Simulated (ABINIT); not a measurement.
# PbHNO4: band-structure run (part 1 of 3)

PbHNO4 (7 atoms in the cell), computed with Kohn-Sham DFT of a periodic cell, PBE, unnamed-code PAW PBE generated set soft_1, frozen core, no spin polarisation (ABINIT 10.8.3).

The structure was built on a prototype by a generator; it need not be a known phase.

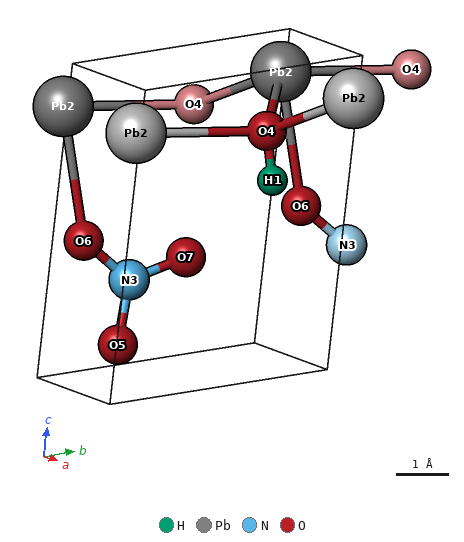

The input geometry (ball-and-stick view of the cell of the calculation, seen slightly off an axis; neighbours outside the cell are drawn fainter; atoms are numbered from 1 in the order of the input). An atom can appear more than once, as a periodic image.

### Input
```
# Datasets: ground state, then fixed potential
ndtset 2

# Pseudopotentials
pp_dirpath "./"
pseudos "H.GGA_PBE-dft_soft_1.xml, Pb.GGA_PBE-dft_soft_1.xml, N.GGA_PBE-dft_soft_1.xml, O.GGA_PBE-dft_soft_1.xml"

# Structure
acell 3*1.0 Angstrom
rprim
     4.1992300000     0.1111700000     0.1681700000
     1.9160000000     3.8913200000     0.1256800000
     1.7608500000     1.2525900000     6.3726600000
ntypat 4
znucl 1 82 7 8
natom 7
typat 1 2 3 4 4 4 4
xred
     0.8914500000     0.6820200000     0.6279600000
     0.1442600000     0.9287200000     0.8835200000
     0.2567000000     0.2886100000     0.3017100000
     0.8310800000     0.6505600000     0.7840500000
     0.3869400000     0.2238000000     0.1129500000
     0.3110400000     0.0357600000     0.4585600000
     0.0772600000     0.6063300000     0.3227500000
chkprim 0
chksymtnons 0
tolsym 1.0e-6

# Plane-wave basis
ecut 16.0
pawecutdg 32.0
pawxcdev 0
pawovlp -1

# Exchange and correlation
ixc 11

# Bands and occupations
occopt 3
tsmear 0.05 eV

# SCF cycle
nstep 100

# Output
iomode 3
prtwf 0
prteig 0
prtebands 0
enunit 1
prtden1 1

# Dataset 1
kptopt1 1
ngkpt1 5 5 4
nshiftk1 1
shiftk1 0.0 0.0 0.0
nband1 27
tolvrs1 1.0e-9

# Dataset 2: bands along X-G-Y
iscf2 -2
getden2 1
nband2 33
nbdbuf2 4
tolwfr2 1.0e-11
kptopt2 -2
ndivsm2 6
prteig2 1
prtvol2 -3
kptbounds2
     0.0000000000     0.0000000000     0.5000000000
     0.0000000000     0.0000000000     0.0000000000
     0.5000000000     0.0000000000     0.0000000000
```

Run on 4 threads of Arm Neoverse V1, 24 GiB of memory available, shared host.

Launch command:
```bash
mpirun --bind-to none -np 4 abinit run.abi > log 2>&1
```

### Output
```
.Version 10.8.3 of ABINIT
 DATASET    1 : space group P1 (#  1); Bravais aP (primitive triclinic)
================================================================================
 Values of the parameters that define the memory need for DATASET  1.
     intxc =       0    ionmov =       0      iscf =      17    lmnmax =      25
     lnmax =       7     mgfft =      48  mpssoang =       4    mqgrid =    3023
     natom =       7  nloc_mem =       2    nspden =       1   nspinor =       1
    nsppol =       1      nsym =       1    n1xccc =       1    ntypat =       4
    occopt =       3   xclevel =       2
       mpw =        2112          nfft =       43200          nkpt =          51
Pmy_natom=         2
 PAW method is used; the additional fine FFT grid is defined by:
   mgfftf=        72    nfftf =    145800
================================================================================
================================================================================

 DATASET    2 : space group P1 (#  1); Bravais aP (primitive triclinic)
================================================================================
 Values of the parameters that define the memory need for DATASET  2.
     intxc =       0    ionmov =       0      iscf =      -2    lmnmax =      25
     lnmax =       7     mgfft =      48  mpssoang =       4    mqgrid =    3023
     natom =       7  nloc_mem =       2    nspden =       1   nspinor =       1
    nsppol =       1      nsym =       1    n1xccc =       1    ntypat =       4
    occopt =       3   xclevel =       2
       mpw =        2113          nfft =       43200          nkpt =          17
Pmy_natom=         2
 PAW method is used; the additional fine FFT grid is defined by:
   mgfftf=        72    nfftf =    145800
================================================================================
================================================================================

--------------------------------------------------------------------------------
------------- Echo of variables that govern the present computation ------------
--------------------------------------------------------------------------------
 -outvars: echo values of preprocessed input variables --------
            acell      1.8897261259E+00  1.8897261259E+00  1.8897261259E+00 Bohr
              amu      1.00794000E+00  2.07200000E+02  1.40067400E+01
                       1.59994000E+01
          chkprim           0
      chksymtnons           0
             ecut      1.60000000E+01 Hartree
           enunit           1
           getden1          0
           getden2          1
             iscf1         17
             iscf2         -2
              ixc          11
           jdtset        1    2
           kptopt1          1
           kptopt2         -2
         kptrlatt        5    0    0      0    5    0      0    0    4
          kptrlen1     3.97226685E+01
          kptrlen2     3.00000000E+01
            natom           7
            nband1         27
            nband2         33
           nbdbuf1          0
           nbdbuf2          4
           ndtset           2
           ndivsm1          0
           ndivsm2          6
            ngfft          30      30      48
          ngfftdg          45      45      72
             nkpt1         51
             nkpt2         17
            nstep         100
             nsym           1
           ntypat           4
           occopt           3
        pawecutdg      3.20000000E+01 Hartree
          pawovlp     -1.0000000000E+00
         pawxcdev           0
        prtebands           0
           prteig1          0
           prteig2          1
           prtvol1          0
           prtvol2         -3
            prtwf           0
            rprim      4.1992300000E+00  1.1117000000E-01  1.6817000000E-01
                       1.9160000000E+00  3.8913200000E+00  1.2568000000E-01
                       1.7608500000E+00  1.2525900000E+00  6.3726600000E+00
           shiftk1     0.00000000E+00  0.00000000E+00  0.00000000E+00
           shiftk2     5.00000000E-01  5.00000000E-01  5.00000000E-01
          spgroup           1
           tolsym      1.00000000E-06
           tolvrs1     1.00000000E-09
           tolvrs2     0.00000000E+00
           tolwfr1     0.00000000E+00
           tolwfr2     1.00000000E-11
           tsmear      1.83746611E-03 Hartree
            typat      1  2  3  4  4  4  4
           useylm           1
           xangst      6.1558972695E+00  3.5396369793E+00  4.2374069937E+00
                       3.9409546318E+00  4.7366724114E+00  5.7713542970E+00
                       2.1621851545E+00  1.5295301331E+00  2.0021369924E+00
                       6.1169634709E+00  3.6060214923E+00  5.2180091774E+00
                       2.2525388637E+00  1.0553735763E+00  8.1299083080E-01
                       2.1821000352E+00  7.4811959040E-01  2.9790488832E+00
                       2.0544751273E+00  2.7722864723E+00  2.1459723836E+00
            xcart      1.1632959899E+01  6.6889444760E+00  8.0075387021E+00
                       7.4473249287E+00  8.9510136057E+00  1.0906278997E+01
                       4.0859377755E+00  2.8903930529E+00  3.7834905822E+00
                       1.1559385682E+01  6.8143930246E+00  9.8606082678E+00
                       4.2566815404E+00  1.9943670197E+00  1.5363300131E+00
                       4.1235714459E+00  1.4137411353E+00  5.6295865049E+00
                       3.8823953231E+00  5.2388621752E+00  4.0553000788E+00
             xred      8.9145000000E-01  6.8202000000E-01  6.2796000000E-01
                       1.4426000000E-01  9.2872000000E-01  8.8352000000E-01
                       2.5670000000E-01  2.8861000000E-01  3.0171000000E-01
                       8.3108000000E-01  6.5056000000E-01  7.8405000000E-01
                       3.8694000000E-01  2.2380000000E-01  1.1295000000E-01
                       3.1104000000E-01  3.5760000000E-02  4.5856000000E-01
                       7.7260000000E-02  6.0633000000E-01  3.2275000000E-01
            znucl        1.00000   82.00000    7.00000    8.00000

================================================================================

 chkinp: Checking input parameters for consistency, jdtset=   1.

 chkinp: Checking input parameters for consistency, jdtset=   2.

================================================================================
== DATASET  1 ==================================================================

--- !DatasetInfo
iteration_state: {dtset: 1, }
dimensions: {natom: 7, nkpt: 51, mband: 27, nsppol: 1, nspinor: 1, nspden: 1, mpw: 2112, }
cutoff_energies: {ecut:  16.0, pawecutdg:  32.0, }
electrons: {nelect:   4.40000000E+01, charge:   0.00000000E+00, occopt:   3.00000000E+00, tsmear:   1.83746611E-03, }
meta: {optdriver: 0, ionmov: 0, optcell: 0, iscf: 17, paral_kgb: 0, }
...

 Exchange-correlation functional for the present dataset will be:
  GGA: Perdew-Burke-Ernzerhof functional - ixc=11
  J.P.Perdew, K.Burke, M.Ernzerhof, PRL 77, 3865 (1996)

 Real(R)+Recip(G) space primitive vectors, cartesian coordinates (Bohr,Bohr^-1):
 R(1)=  7.9353946  0.2100809  0.3177952  G(1)=  0.1286048 -0.0625717 -0.0232363
 R(2)=  3.6207153  7.3535291  0.2375008  G(2)= -0.0025981  0.1381220 -0.0264309
 R(3)=  3.3275242  2.3670520 12.0425821  G(3)= -0.0033425 -0.0010728  0.0841731
 Unit cell volume ucvol=  6.8421498E+02 bohr^3
 Angles (23,13,12)=  7.19465973E+01  7.22910148E+01  6.22306270E+01 degrees

 Coarse grid specifications (used for wave-functions):

 getcut: wavevector=  0.0000  0.0000  0.0000  ngfft=  30  30  48
         ecut(hartree)=     16.000   => boxcut(ratio)=   2.03230

 Fine grid specifications (used for densities):

 getcut: wavevector=  0.0000  0.0000  0.0000  ngfft=  45  45  72
         ecut(hartree)=     32.000   => boxcut(ratio)=   2.10734

--- Pseudopotential description ------------------------------------------------
- pspini: atom type   1  psp file is ./H.GGA_PBE-dft_soft_1.xml
 Pseudopotential format is: paw10
 basis_size (lnmax)=  3 (lmn_size=  5), orbitals=   0   0   1
 Spheres core radius: rc_sph= 1.25477815
 Shapefunction is NUMERIC type: directly read from atomic data file
 Radius for shape functions =  1.25477815
 Compensation charge density is not taken into account in XC energy/potential

- pspini: atom type   2  psp file is ./Pb.GGA_PBE-dft_soft_1.xml
 Pseudopotential format is: paw10
 basis_size (lnmax)=  7 (lmn_size= 25), orbitals=   0   0   1   1   2   2   3
 Spheres core radius: rc_sph= 2.63805767
 Shapefunction is NUMERIC type: directly read from atomic data file
 Radius for shape functions =  2.63805767
 Compensation charge density is not taken into account in XC energy/potential

- pspini: atom type   3  psp file is ./N.GGA_PBE-dft_soft_1.xml
 Pseudopotential format is: paw10
 basis_size (lnmax)=  5 (lmn_size= 13), orbitals=   0   0   1   1   2
 Spheres core radius: rc_sph= 1.93318983
 Shapefunction is NUMERIC type: directly read from atomic data file
 Radius for shape functions =  1.93318983
 Compensation charge density is not taken into account in XC energy/potential

- pspini: atom type   4  psp file is ./O.GGA_PBE-dft_soft_1.xml
 Pseudopotential format is: paw10
 basis_size (lnmax)=  5 (lmn_size= 13), orbitals=   0   0   1   1   2
 Spheres core radius: rc_sph= 1.79523982
 Shapefunction is NUMERIC type: directly read from atomic data file
 Radius for shape functions =  1.79523982
 Compensation charge density is not taken into account in XC energy/potential

   3.00679546E+03                                ecore*ucvol(ha*bohr**3)
--------------------------------------------------------------------------------

================================================================================

--- !BeginCycle
iteration_state: {dtset: 1, }
solver: {iscf: 17, nstep: 100, nline: 4, wfoptalg: 10, }
tolerances: {tolvrs: 1.00E-09, }
...

     iter   Etot(hartree)      deltaE(h)  residm     nres2
 ETOT  1  -136.01063544912    -1.360E+02 5.310E-01 4.191E+01
 ETOT  2  -136.32254533470    -3.119E-01 5.592E-02 1.901E+01
 ETOT  3  -136.28870863348     3.384E-02 2.975E-02 1.178E+00
 ETOT  4  -136.28853382244     1.748E-04 2.304E-02 4.293E-01
 ETOT  5  -136.28814622135     3.876E-04 2.535E-02 5.454E-02
 ETOT  6  -136.28844146463    -2.952E-04 6.776E-03 7.117E-03
 ETOT  7  -136.28853801875    -9.655E-05 4.345E-03 1.427E-03
 ETOT  8  -136.28856998655    -3.197E-05 1.587E-03 2.454E-04
 ETOT  9  -136.28857586277    -5.876E-06 4.583E-03 6.305E-05
 ETOT 10  -136.28857754567    -1.683E-06 9.281E-04 9.374E-06
 ETOT 11  -136.28857772072    -1.750E-07 1.299E-03 2.591E-06
 ETOT 12  -136.28857773818    -1.747E-08 3.301E-04 5.923E-07
 ETOT 13  -136.28857773816     2.561E-11 9.713E-04 1.716E-07
 ETOT 14  -136.28857773770     4.575E-10 1.376E-04 6.021E-08
 ETOT 15  -136.28857773739     3.142E-10 6.559E-04 1.225E-08
 ETOT 16  -136.28857773735     3.070E-11 8.021E-05 1.139E-09
 ETOT 17  -136.28857773737    -1.504E-11 4.138E-04 4.547E-10

 At SCF step   17       nres2   =  4.55E-10 < tolvrs=  1.00E-09 =>converged.

 Cartesian components of stress tensor (hartree/bohr^3)
  sigma(1 1)=  7.22690246E-06  sigma(3 2)=  5.06584567E-08
  sigma(2 2)=  4.94582088E-06  sigma(3 1)= -1.81837162E-07
  sigma(3 3)=  3.82581199E-06  sigma(2 1)= -8.98179544E-07

--- !ResultsGS
iteration_state: {dtset: 1, }
comment   : Summary of ground state results
lattice_vectors:
- [  7.9353946,   0.2100809,   0.3177952, ]
- [  3.6207153,   7.3535291,   0.2375008, ]
- [  3.3275242,   2.3670520,  12.0425821, ]
lattice_lengths: [   7.94453,    8.20002,   12.71610, ]
lattice_angles: [ 71.947,  72.291,  62.231, ] # degrees, (23, 13, 12)
lattice_volume:   6.8421498E+02
convergence: {deltae: -1.504E-11, res2:  4.547E-10, residm:  4.138E-04, diffor: null, }
etotal    :  -1.36288578E+02
entropy   :   0.00000000E+00
fermie    :   7.49639460E-02
cartesian_stress_tensor: # hartree/bohr^3
- [  7.22690246E-06,  -8.98179544E-07,  -1.81837162E-07, ]
- [ -8.98179544E-07,   4.94582088E-06,   5.06584567E-08, ]
- [ -1.81837162E-07,   5.06584567E-08,   3.82581199E-06, ]
pressure_GPa:  -1.5690E-01
xred      :
- [  8.9145E-01,   6.8202E-01,   6.2796E-01,  H]
- [  1.4426E-01,   9.2872E-01,   8.8352E-01, Pb]
- [  2.5670E-01,   2.8861E-01,   3.0171E-01,  N]
- [  8.3108E-01,   6.5056E-01,   7.8405E-01,  O]
- [  3.8694E-01,   2.2380E-01,   1.1295E-01,  O]
- [  3.1104E-01,   3.5760E-02,   4.5856E-01,  O]
- [  7.7260E-02,   6.0633E-01,   3.2275E-01,  O]
cartesian_forces: # hartree/bohr
- [  7.23778068E-06,  -4.99010278E-06,  -1.31453265E-04, ]
- [ -7.93424888E-07,  -5.74729125E-06,  -3.26381864E-06, ]
- [ -3.41719298E-05,   3.19746429E-05,  -1.40377851E-04, ]
- [ -6.87107223E-06,  -5.42488502E-06,   2.21990209E-04, ]
- [  3.95011587E-05,  -1.26112500E-04,  -3.06138809E-04, ]
- [  1.86994157E-05,  -2.65474588E-04,   3.23111623E-04, ]
- [ -2.36019282E-05,   3.75774724E-04,   3.61319117E-05, ]
force_length_stats: {min:   6.65683047E-06, max:   4.18601894E-04, mean:   2.34118795E-04, }
...

 Integrated electronic density in atomic spheres:
 ------------------------------------------------
 Atom  Sphere_radius  Integrated_density
    1        1.25478          1.00680557
    2        2.63806         11.74727110
    3        1.93319          6.61369592
    4        1.79524          5.78642746
    5        1.79524          5.92581582
    6        1.79524          5.97552237
    7        1.79524          5.96439187

================================================================================

 ----iterations are completed or convergence reached----
```

The PBE band structure behind this (7 atoms in its input) took 88 s of wall time on 4 MPI ranks of Arm Neoverse V1. The machine was shared, so the time is rough.
